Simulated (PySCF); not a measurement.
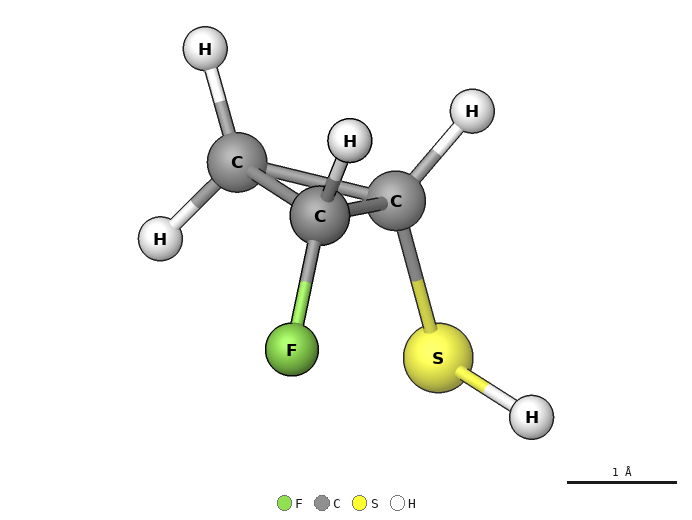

Figure made from data computed with PySCF.

Rendered structure (ball-and-stick style).

What does the picture show?

The molecule is C₃H₅FS. As SMILES it reads `F[C@@H]1C[C@@H]1S`. Independent rings (smallest set): 1 of 3 members. Among its groups: thiol, C–F bond. This geometry has C1 symmetry. Coordination, clear cases only: 1 S bent.

Time and hardware: the PBE0-D3(BJ)/def2-SVP geometry optimisation behind this took 35 s of wall time on one thread of Intel Xeon 6975P-C. Shared host.
